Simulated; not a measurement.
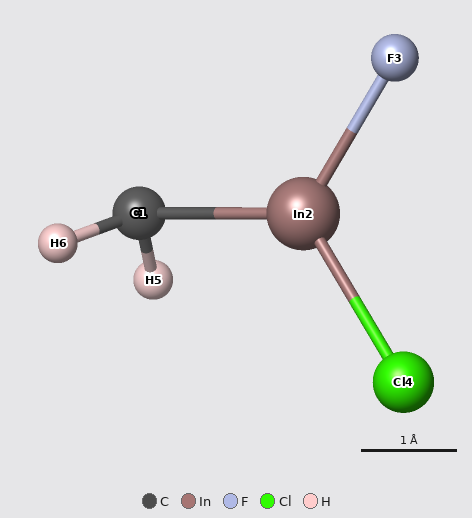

Fig. 1: The structure as given in the input (ball-and-stick view, seen at a tilt; atoms are numbered from 1 in the order of the input). Sticks mark near contacts.

Geometry relaxation, with input and output: CH2ClFIn

System: CH2ClFIn, multiplicity 2.
Method: B3LYP/def2-SVP, UKS, core potentials def2-SVP.

Figures and captions count atoms from 1; the log counts them from 0 in places.

Input file:
```yaml
crystal:
  periodic: [false, false, false]
  atoms:
    - symbol: C
      position_ang: [-0.390800, 0.951400, 0.427300]
    - symbol: In
      position_ang: [0.391000, -0.846100, -0.384300]
    - symbol: F
      position_ang: [2.306000, -1.125500, -0.600500]
    - symbol: Cl
      position_ang: [-0.728400, -2.728700, -1.135500]
    - symbol: H
      position_ang: [-1.112900, 1.373000, -0.270800]
    - symbol: H
      position_ang: [-0.891300, 0.725700, 1.368500]
basis:
  gaussian:
    orbitals: def2-SVP
magnetization:
  spin_polarized: true
  initial_magnetization: 1
hamiltonian:
  xc: {name: B3LYP}
relax: {}
```

Hardware: 1 thread of Arm Neoverse N1, 24 GiB of memory available, shared host.

Run as:
```bash
dft run in.yaml --threads 1 --pin off --max-ram 3480MiB --events-out events.jsonl --progress --plain --runs-dir runs
```

What the program printed:
```
The last accepted step is kept in runs//last_step.txt (removed where the run ends without a failure and the disk answers)
Functional definition: B3LYP
  name "B3LYP"
  parameter a0 = 0.2
  parameter ax = 0.72
  parameter ac = 0.81
  exchange = (1 - a0 - ax)*slater_x + ax*b88_x + a0*exact_x
  correlation = (1 - ac)*vwn_rpa_c + ac*lyp_c
948 factors; integrals over basis functions are off by at most 2.7e-4 eV
mean field evaluation 1: about -21471.2938 eV, gradient 3.8e1 eV
mean field evaluation 2: about -21450.0244 eV, gradient 8.4e1 eV
mean field evaluation 4: about -21477.8078 eV, gradient 5.1e0 eV
mean field evaluation 8: about -21477.9545 eV, gradient 1.5e-1 eV
mean field evaluation 16: about -21477.9547 eV, gradient 7.9e-5 eV
mean field -21477.95474489 eV, -789.3002785941 hartree, gradient 7.9e-5 eV, S^2 0.753611; 0 other end points of the search recorded, 0 dependent functions left out
the calculation of the forces begins
reference -21477.95500145 eV, -789.3002880225 hartree; 28, 27 occupied and 54, 55 virtual orbitals, 948 factors
relax step   1: F+E_penalty+E_count = -21477.95474489 eV  Δ(F+E_penalty+E_count) = +0.000e0 eV  max|allowed force component| = 1.001e0 eV/Å  Δτ_max = 0.0000 Å  (29 SCF iters, accepted)
these checks for a lower state are left out or cut short: starts, cluster_reference, orbital_swaps, neighbouring_geometries, increment
948 factors; integrals over basis functions are off by at most 4.3e-4 eV
mean field -21478.09877472 eV, -789.3055715926 hartree, gradient 1.5e-5 eV, S^2 0.755187; 0 other end points of the search recorded, 0 dependent functions left out
[... from here on the field's lines of each further geometry are left out, up to the last ...]
relax step   2: F+E_penalty+E_count = -21478.09877472 eV  Δ(F+E_penalty+E_count) = -1.440e-1 eV  max|allowed force component| = 1.698e0 eV/Å  Δτ_max = 0.1949 Å  (33 SCF iters, accepted)
relax step   3: F+E_penalty+E_count = -21478.21686889 eV  Δ(F+E_penalty+E_count) = -1.181e-1 eV  max|allowed force component| = 4.771e-1 eV/Å  Δτ_max = 0.0509 Å  (34 SCF iters, accepted)
relax step   4: F+E_penalty+E_count = -21478.21963981 eV  Δ(F+E_penalty+E_count) = -2.771e-3 eV  max|allowed force component| = 6.646e-1 eV/Å  Δτ_max = 0.0934 Å  (33 SCF iters, accepted)
relax step   5: F+E_penalty+E_count = -21478.23866879 eV  Δ(F+E_penalty+E_count) = -1.903e-2 eV  max|allowed force component| = 3.209e-1 eV/Å  Δτ_max = 0.0587 Å  (33 SCF iters, accepted)
relax step   6: F+E_penalty+E_count = -21478.24401496 eV  Δ(F+E_penalty+E_count) = -5.346e-3 eV  max|allowed force component| = 7.247e-2 eV/Å  Δτ_max = 0.0359 Å  (32 SCF iters, accepted)
relax step   7: F+E_penalty+E_count = -21478.25092489 eV  Δ(F+E_penalty+E_count) = -6.910e-3 eV  max|allowed force component| = 2.653e-1 eV/Å  Δτ_max = 0.1455 Å  (32 SCF iters, accepted)
relax step   8: F+E_penalty+E_count = -21478.24809745 eV  Δ(F+E_penalty+E_count) = +2.827e-3 eV  max|allowed force component| = 7.944e-1 eV/Å  Δτ_max = 0.1977 Å  (32 SCF iters, rejected (line search))
relax step   9: F+E_penalty+E_count = -21478.26358687 eV  Δ(F+E_penalty+E_count) = -1.266e-2 eV  max|allowed force component| = 1.218e-1 eV/Å  Δτ_max = 0.0946 Å  (31 SCF iters, accepted)
relax step  10: F+E_penalty+E_count = -21478.27408894 eV  Δ(F+E_penalty+E_count) = -1.050e-2 eV  max|allowed force component| = 1.645e-1 eV/Å  Δτ_max = 0.0975 Å  (31 SCF iters, accepted)
relax step  11: F+E_penalty+E_count = -21478.28741734 eV  Δ(F+E_penalty+E_count) = -1.333e-2 eV  max|allowed force component| = 3.777e-1 eV/Å  Δτ_max = 0.1463 Å  (31 SCF iters, accepted)
relax step  12: F+E_penalty+E_count = -21478.29327725 eV  Δ(F+E_penalty+E_count) = -5.860e-3 eV  max|allowed force component| = 7.306e-1 eV/Å  Δτ_max = 0.1950 Å  (32 SCF iters, accepted)
relax step  13: F+E_penalty+E_count = -21478.31778540 eV  Δ(F+E_penalty+E_count) = -2.451e-2 eV  max|allowed force component| = 1.352e-1 eV/Å  Δτ_max = 0.2000 Å  (32 SCF iters, accepted)
relax step  14: F+E_penalty+E_count = -21478.32088463 eV  Δ(F+E_penalty+E_count) = -3.099e-3 eV  max|allowed force component| = 1.598e-1 eV/Å  Δτ_max = 0.1283 Å  (32 SCF iters, accepted)
relax step  15: F+E_penalty+E_count = -21478.32786353 eV  Δ(F+E_penalty+E_count) = -6.979e-3 eV  max|allowed force component| = 1.232e-2 eV/Å  Δτ_max = 0.0464 Å  (33 SCF iters, accepted)
relax step  16: F+E_penalty+E_count = -21478.32815444 eV  Δ(F+E_penalty+E_count) = -2.909e-4 eV  max|allowed force component| = 2.245e-2 eV/Å  Δτ_max = 0.0260 Å  (33 SCF iters, accepted)
relax step  17: F+E_penalty+E_count = -21478.32819016 eV  Δ(F+E_penalty+E_count) = -3.572e-5 eV  max|allowed force component| = 1.571e-2 eV/Å  Δτ_max = 0.0056 Å  (27 SCF iters, accepted)
relax step  18: F+E_penalty+E_count = -21478.32820291 eV  Δ(F+E_penalty+E_count) = -1.275e-5 eV  max|allowed force component| = 1.158e-2 eV/Å  Δτ_max = 0.0017 Å  (23 SCF iters, accepted)
the calculation of the forces begins
reference -21478.32846241 eV, -789.3140124595 hartree; 28, 27 occupied and 54, 55 virtual orbitals, 948 factors
relax step  19: F+E_penalty+E_count = -21478.32820646 eV  Δ(F+E_penalty+E_count) = -3.545e-6 eV  max|allowed force component| = 9.079e-4 eV/Å  Δτ_max = 0.0004 Å  (23 SCF iters, accepted)
```

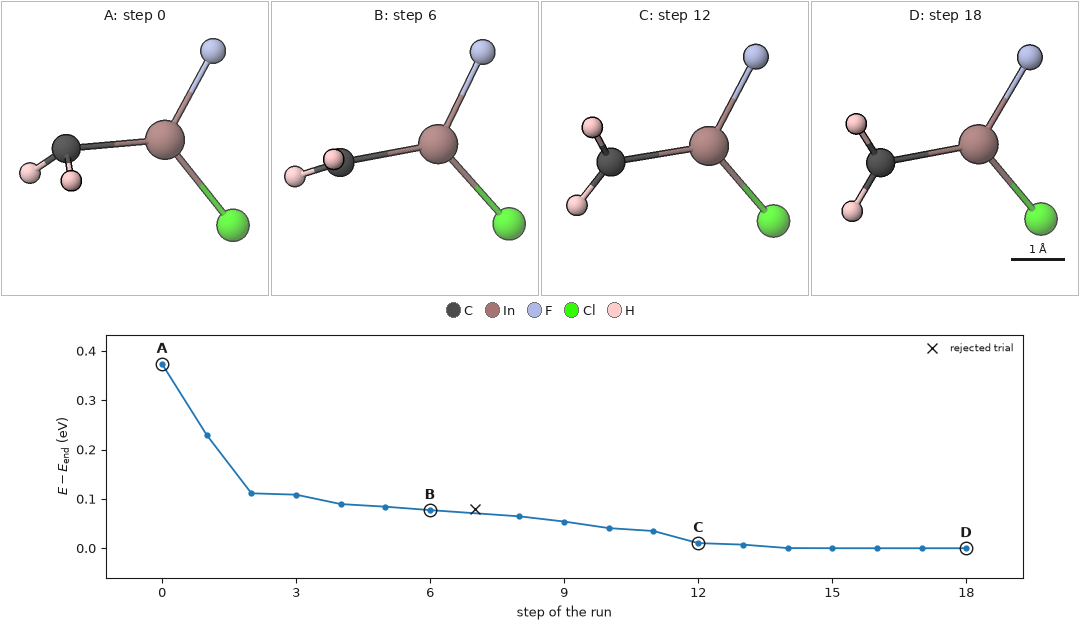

Fig. 2: Frames of the relaxation (ball-and-stick view, seen at a tilt) above the curves, on which the letters mark them (the first geometry is step 0 here and step 1 in the log).

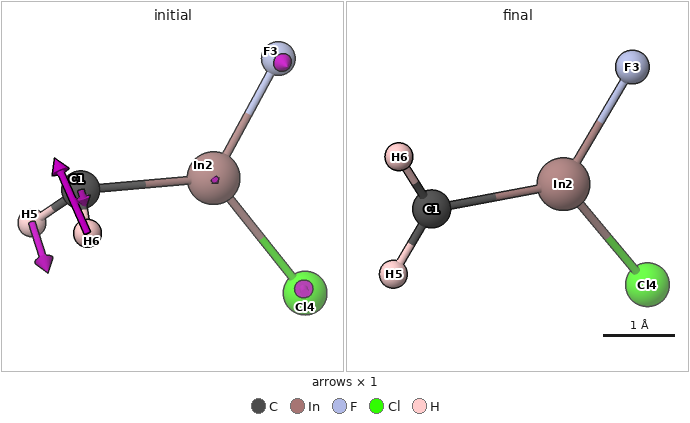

Fig. 3: Before (left) and after (right) the relaxation, at one scale (ball-and-stick view, seen at a tilt). The pink arrows give the displacements, at true length. The largest move after the best rigid fit is that of H6, 1.23 Å. Largest moves by element: H 1.23 Å, Cl 0.49 Å, F 0.46 Å, C 0.29 Å, In 0.11 Å. Among the contacts that change: In2–Cl4 2.316 → 2.352 Å, In2–F3 1.947 → 1.964 Å, C1–In2 2.122 → 2.112 Å, C1–H5 1.089 → 1.095 Å. Among the angles that change: In2–C1–H5 109.1° → 121.5°, In2–C1–H6 108.9° → 121.2°, H5–C1–H6 109.2° → 117.3°. The energy falls by 0.373 eV in 18 geometry steps. The largest force component goes from 1 to 0.00091 eV/Å. The line search rejected the trial step at point 7 (counted from 0) and went back. (Atoms are counted from 1 in the order of the input.)

```
948 factors; integrals over basis functions are off by at most 5.8e-4 eV
mean field -21478.32820646 eV, -789.3140030535 hartree, gradient 1.4e-5 eV, S^2 0.754802; 1 other end points of the search recorded, 0 dependent functions left out
the calculation of the forces begins
reference -21478.32846241 eV, -789.3140124595 hartree; 28, 27 occupied and 54, 55 virtual orbitals, 948 factors
Total energy: -21478.32846241 eV, -789.3140124595 hartree
Atom 0 at    -0.618387     0.776043     0.374994 Å, force     0.000104    -0.000163    -0.000199 eV/Å
Atom 1 at     0.333050    -0.948551    -0.386946 Å, force     0.000671    -0.000040     0.000195 eV/Å
Atom 2 at     2.230128    -1.318215    -0.037411 Å, force    -0.000908     0.000256    -0.000121 eV/Å
Atom 3 at    -0.624390    -2.642996    -1.708447 Å, force     0.000021     0.000244     0.000163 eV/Å
Atom 4 at    -1.675810     0.980197     0.179089 Å, force     0.000251    -0.000061     0.000084 eV/Å
Atom 5 at    -0.070990     1.503321     0.983421 Å, force    -0.000138    -0.000235    -0.000122 eV/Å
Dipole moment:    -0.441272     0.601472     0.232472 e Å
```

Trajectory as extended XYZ (Å, eV, eV/Å), 16 of the 19 frames kept, from step=1 to step=19:
```
6
Properties=species:S:1:pos:R:3:forces:R:3 step=1 energy=-21477.95474
C    -0.3908    0.9514    0.4273   -0.7050  -1.0005  -0.3047
In    0.3910   -0.8461   -0.3843    0.4268   0.4698   0.1410
F     2.3060   -1.1255   -0.6005    0.4543  -0.0989  -0.0604
Cl   -0.7284   -2.7287   -1.1355   -0.3485  -0.4739  -0.1852
H    -1.1129    1.3730   -0.2708    0.0244   0.7199  -0.2188
H    -0.8913    0.7257    1.3685    0.1480   0.3836   0.6281
6
Properties=species:S:1:pos:R:3:forces:R:3 step=2 energy=-21478.09877
C    -0.5116    0.8045    0.3845   -1.6981   1.2110   0.7309
In    0.4566   -0.9087   -0.4177   -0.1335   0.1684   0.0933
F     2.3916   -1.1518   -0.6165   -0.0159   0.0078   0.0019
Cl   -0.7340   -2.7970   -1.1670    0.0307  -0.0681  -0.0405
H    -1.1315    1.5377   -0.2414    1.0117  -0.9829   0.4173
H    -0.8975    0.8652    1.4628    0.8051  -0.3362  -1.2029
6
Properties=species:S:1:pos:R:3:forces:R:3 step=3 energy=-21478.21687
C    -0.5567    0.8037    0.3917   -0.4771   0.3284   0.2222
In    0.4181   -0.9022   -0.4089   -0.1066   0.0572   0.0363
F     2.3556   -1.1307   -0.6044    0.0130   0.0161   0.0077
Cl   -0.7080   -2.8231   -1.1845    0.0281  -0.0185  -0.0174
H    -1.0884    1.5338   -0.2472    0.2831  -0.2553   0.0357
H    -0.8469    0.8684    1.4580    0.2595  -0.1280  -0.2845
6
Properties=species:S:1:pos:R:3:forces:R:3 step=5 energy=-21478.23867
C    -0.6375    0.7640    0.3935   -0.1009   0.3209   0.1832
In    0.3548   -0.9224   -0.3994   -0.0158  -0.0854  -0.0562
F     2.3028   -1.1067   -0.5627    0.0061   0.0309   0.0312
Cl   -0.6550   -2.8729   -1.2519   -0.0047   0.0043  -0.0012
H    -1.0710    1.5425   -0.2509    0.0546  -0.1630   0.0121
H    -0.7206    0.9453    1.4762    0.0606  -0.1077  -0.1691
6
Properties=species:S:1:pos:R:3:forces:R:3 step=6 energy=-21478.24402
C    -0.6313    0.7721    0.3956    0.0143   0.0560   0.0725
In    0.3493   -0.9254   -0.3991   -0.0457  -0.0429  -0.0363
F     2.2993   -1.1015   -0.5403    0.0255   0.0106   0.0248
Cl   -0.6607   -2.8687   -1.2695    0.0050   0.0149   0.0017
H    -1.0964    1.5178   -0.2570   -0.0256  -0.0161  -0.0214
H    -0.6866    0.9555    1.4750    0.0264  -0.0226  -0.0413
6
Properties=species:S:1:pos:R:3:forces:R:3 step=7 energy=-21478.25093
C    -0.6204    0.7835    0.3963   -0.0541   0.0473  -0.0066
In    0.3346   -0.9333   -0.3991    0.0209  -0.0135  -0.0195
F     2.2921   -1.1098   -0.4599   -0.0306  -0.0164   0.0221
Cl   -0.6671   -2.8492   -1.3395    0.0185   0.0395   0.0067
H    -1.2102    1.4402   -0.2636    0.0882  -0.1051   0.2626
H    -0.5554    1.0184    1.4705   -0.0429   0.0482  -0.2653
6
Properties=species:S:1:pos:R:3:forces:R:3 step=8 energy=-21478.24810 accepted=F
C    -0.6201    0.7863    0.3901   -0.2597   0.3719   0.1480
In    0.3271   -0.9335   -0.4070    0.1474  -0.0501   0.0022
F     2.2867   -1.1497   -0.3532   -0.1488  -0.0044   0.0129
Cl   -0.6638   -2.8140   -1.4276    0.0224   0.0590   0.0042
H    -1.3672    1.3420   -0.2308    0.4893  -0.2989   0.6271
H    -0.3891    1.1186    1.4332   -0.2506  -0.0774  -0.7944
6
Properties=species:S:1:pos:R:3:forces:R:3 step=9 energy=-21478.26359
C    -0.6269    0.7769    0.3902    0.0102   0.0166   0.0183
In    0.3345   -0.9323   -0.4078    0.0333  -0.0040   0.0045
F     2.2911   -1.1316   -0.4083   -0.0430  -0.0093   0.0192
Cl   -0.6641   -2.8319   -1.3768    0.0064   0.0166  -0.0158
H    -1.2801    1.4014   -0.2315    0.0052  -0.0457   0.0956
H    -0.4808    1.0673    1.4388   -0.0120   0.0259  -0.1218
6
Properties=species:S:1:pos:R:3:forces:R:3 step=11 energy=-21478.28742
C    -0.6253    0.7717    0.3859   -0.0771   0.2612   0.1760
In    0.3359   -0.9390   -0.4013    0.0169  -0.0191  -0.0146
F     2.2834   -1.1830   -0.2913   -0.0334  -0.0130   0.0216
Cl   -0.6623   -2.7759   -1.4858    0.0153   0.0274  -0.0074
H    -1.4492    1.2679   -0.1556    0.1946  -0.1458   0.2022
H    -0.3089    1.2080    1.3527   -0.1163  -0.1106  -0.3777
6
Properties=species:S:1:pos:R:3:forces:R:3 step=12 energy=-21478.29328
C    -0.6105    0.7900    0.3704   -0.5215   0.3829   0.0364
In    0.3423   -0.9270   -0.4141    0.1223  -0.0501   0.0410
F     2.2743   -1.2469   -0.2005   -0.1210   0.0319  -0.0018
Cl   -0.6502   -2.7302   -1.5559   -0.0023   0.0266  -0.0232
H    -1.5781    1.1573   -0.0598    0.7306  -0.2338   0.3904
H    -0.2042    1.3066    1.2647   -0.2081  -0.1575  -0.4427
6
Properties=species:S:1:pos:R:3:forces:R:3 step=13 energy=-21478.31778
C    -0.6087    0.7678    0.3714   -0.0837   0.1112   0.0633
In    0.3082   -0.9637   -0.4186    0.0746   0.1127   0.1021
F     2.2302   -1.2089   -0.0817   -0.0166  -0.0766  -0.0402
Cl   -0.6473   -2.7148   -1.6537    0.0073  -0.0351  -0.0357
H    -1.6155    1.0814    0.0678    0.0785  -0.0237   0.0458
H    -0.0934    1.3881    1.1195   -0.0601  -0.0886  -0.1352
6
Properties=species:S:1:pos:R:3:forces:R:3 step=14 energy=-21478.32089
C    -0.6386    0.7774    0.3688    0.1582   0.0170   0.0842
In    0.3182   -0.9453   -0.3765   -0.0792  -0.1421  -0.1598
F     2.2227   -1.3046   -0.0687    0.0279   0.0309   0.0457
Cl   -0.5921   -2.6756   -1.6932   -0.0075   0.0423   0.0337
H    -1.6760    1.0501    0.1637   -0.0722  -0.0508  -0.0511
H    -0.0607    1.4477    1.0106   -0.0271   0.1028   0.0473
6
Properties=species:S:1:pos:R:3:forces:R:3 step=15 energy=-21478.32786
C    -0.6200    0.7755    0.3749   -0.0041   0.0092   0.0034
In    0.3228   -0.9510   -0.3920   -0.0060  -0.0058  -0.0068
F     2.2237   -1.3000   -0.0431    0.0123  -0.0080   0.0012
Cl   -0.6174   -2.6620   -1.7045   -0.0015   0.0087   0.0037
H    -1.6706    1.0044    0.1693    0.0063  -0.0104  -0.0004
H    -0.0650    1.4828    1.0000   -0.0070   0.0063  -0.0011
6
Properties=species:S:1:pos:R:3:forces:R:3 step=17 energy=-21478.32819
C    -0.6181    0.7755    0.3747   -0.0097   0.0157   0.0066
In    0.3330   -0.9488   -0.3873    0.0000  -0.0034  -0.0016
F     2.2300   -1.3180   -0.0373    0.0004  -0.0002  -0.0002
Cl   -0.6241   -2.6437   -1.7087    0.0008   0.0019   0.0013
H    -1.6755    0.9814    0.1799    0.0013  -0.0083  -0.0047
H    -0.0717    1.5034    0.9834    0.0071  -0.0057  -0.0014
6
Properties=species:S:1:pos:R:3:forces:R:3 step=18 energy=-21478.32820
C    -0.6185    0.7763    0.3751    0.0070  -0.0116  -0.0047
In    0.3330   -0.9488   -0.3868   -0.0040   0.0060   0.0015
F     2.2301   -1.3179   -0.0373    0.0017  -0.0008   0.0004
Cl   -0.6245   -2.6429   -1.7086   -0.0001  -0.0007  -0.0001
H    -1.6758    0.9800    0.1790   -0.0043   0.0030   0.0006
H    -0.0707    1.5031    0.9833   -0.0004   0.0040   0.0024
6
Properties=species:S:1:pos:R:3:forces:R:3 step=19 energy=-21478.32821
C    -0.6184    0.7760    0.3750    0.0001  -0.0002  -0.0002
In    0.3331   -0.9486   -0.3869    0.0007   0.0000   0.0002
F     2.2301   -1.3182   -0.0374   -0.0009   0.0003  -0.0001
Cl   -0.6244   -2.6430   -1.7084    0.0000   0.0002   0.0002
H    -1.6758    0.9802    0.1791    0.0003  -0.0001   0.0001
H    -0.0710    1.5033    0.9834   -0.0001  -0.0002  -0.0001
```

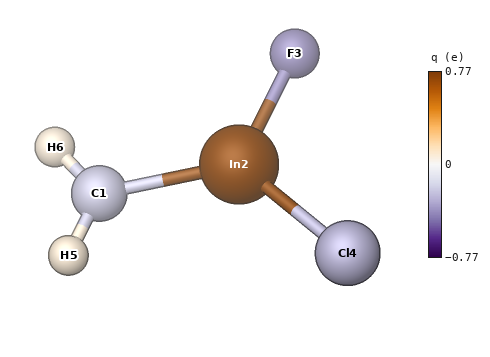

Fig. 4: Mulliken charges, as the colour of each atom (ball-and-stick view, seen at a tilt; atoms are numbered from 1 in the order of the input). By element: C −0.22, In +0.73, F −0.43, Cl −0.26 and H +0.09 e.

Summary:

- outcome: converged
- total energy: −789.314012 hartree
- basis functions: 82
- largest force: 0.001 eV/Å
- ⟨S²⟩: 0.755
- SCF solution under orbital rotations: stable
- dipole moment: 3.75 D
- wall time: 3.3 min
- peak memory: 0.24 GiB
